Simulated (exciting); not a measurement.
## A series of single points on YTi

System: YTi (Pm-3m, 2 atoms in the cell).
Method: Kohn-Sham DFT of a periodic cell, PBE, all-electron LAPW+lo, shipped species files, no spin polarisation (exciting sodium).

The 7 runs differ only in the geometry, by an even scaling of the cell at fixed fractional positions. The structure was built on a prototype by a generator; it need not be a known phase.

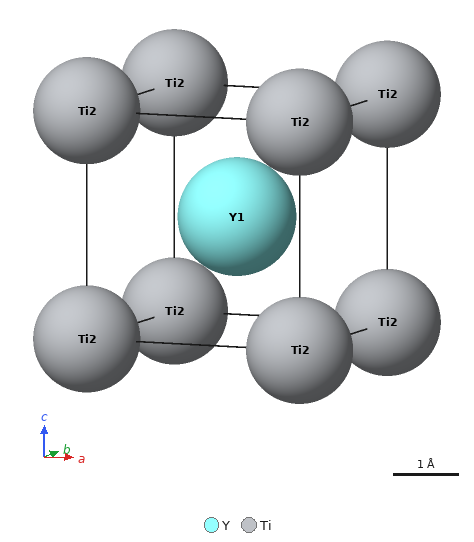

Figure 1. The structure of run 4 (spheres-only view of the cell of the calculation, seen slightly off an axis; atoms are numbered from 1 in the order of the input). An atom can appear more than once, as a periodic image.

**Input of run 4**
```
<input>
  <title>YTi</title>
  <structure speciespath="./" tshift="false">
    <crystal scale="1">
      <basevect>6.740012242617 0.000000000000 0.000000000000</basevect>
      <basevect>0.000000000000 6.740012242617 0.000000000000</basevect>
      <basevect>0.000000000000 0.000000000000 6.740012242617</basevect>
    </crystal>
    <species speciesfile="Y.xml" rmt="2.3">
      <atom coord="0.500000000000 0.500000000000 0.500000000000"/>
    </species>
    <species speciesfile="Ti.xml" rmt="2">
      <atom coord="0.000000000000 0.000000000000 0.000000000000"/>
    </species>
  </structure>
  <groundstate do="fromscratch" ngridk="8 8 8" rgkmax="9" gmaxvr="14" lmaxapw="10" lmaxmat="10" lmaxvr="8" xctype="GGA_PBE" stype="Fermi Dirac" swidth="0.00183747" nempty="18" ValenceRelativity="iora*" epsengy="1e-05" epspot="1e-05" maxscl="60" tforce="true" outputlevel="normal"/>
</input>
```

Command:
```bash
OMP_NUM_THREADS=1 exciting_smp
```

Run 5 has the same physical settings and fractional positions; its lattice vectors (Å) are:
```
   3.590282    0.000000    0.000000
   0.000000    3.590282    0.000000
   0.000000    0.000000    3.590282
```

**Results, with one run withheld**

| run | volume per atom (Å³) | free energy per atom, from the lowest run given (meV) |
| --- | --- | --- |
| 1 | 21.325 | 64.97 |
| 2 | 21.778 | 43.69 |
| 3 | 22.232 | 27.08 |
| 4 | 22.686 | 14.79 |
| 5 | 23.140 | ? |
| 6 | 23.593 | 1.54 |
| 7 | 24.047 | 0.00 |

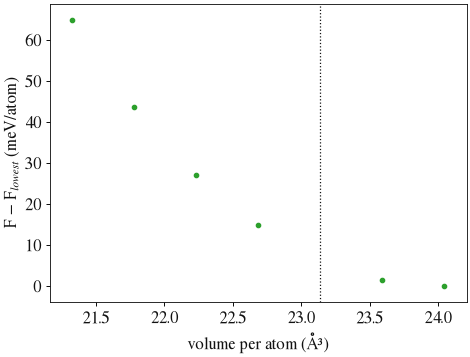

Figure 2. Free energy per atom of the runs given; the dotted line marks run 5.

What should run 5 give?

A cubic polynomial in V^(−2/3) (the Birch–Murnaghan form), fitted to the 6 runs given, misses them by at most 0.02 meV per atom. With x = V^(−2/3) − 0.12519 Å⁻², it reads F = 17.383 + 6707.5 x + 6.4345e+05 x² − 6.3993e+05 x³ (meV per atom). At run 5 it gives 6.37 meV per atom, and the run itself gives 6.44. The fit has no minimum inside this range.

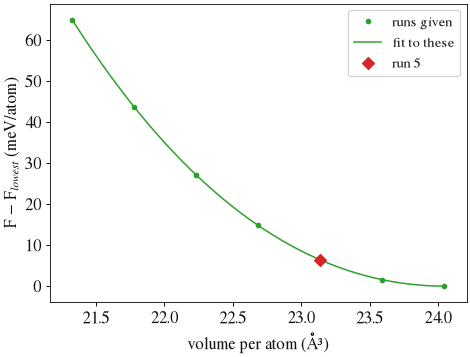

Figure 3. The fit and the withheld run.

**Some lines of the output (run 5)**
```
[...]
 Absolute change in total energy   (target) :  0.426328E-03  ( 0.100000E-04)
 Total energy                               :     -4239.50437640
 Fermi energy                               :         0.31942625
 DOS at Fermi energy (states/Ha/cell)       :       124.32798272
 Absolute change in total energy   (target) :  0.185201E-04  ( 0.100000E-04)
 Total energy                               :     -4239.50437269
 Fermi energy                               :         0.31942628
 DOS at Fermi energy (states/Ha/cell)       :       124.32800127
 Absolute change in total energy   (target) :  0.371156E-05  ( 0.100000E-04)
 Total energy                               :     -4239.50437051
 DOS at Fermi energy (states/Ha/cell)       :       124.32799690
 Absolute change in total energy   (target) :  0.217640E-05  ( 0.100000E-04)
 Total energy                               :     -4239.50437084
 DOS at Fermi energy (states/Ha/cell)       :       124.32799678
```

Wall-clock times with 2 atoms in the input: PBE equation of state (6 runs), 2.2 to 2.6 min each; PBE single point, 2.4 min. They ran on one thread of Arm Neoverse V2. The times give a sense of scale, and aren't a controlled comparison. The hosts were shared with other jobs, which can slow a run.
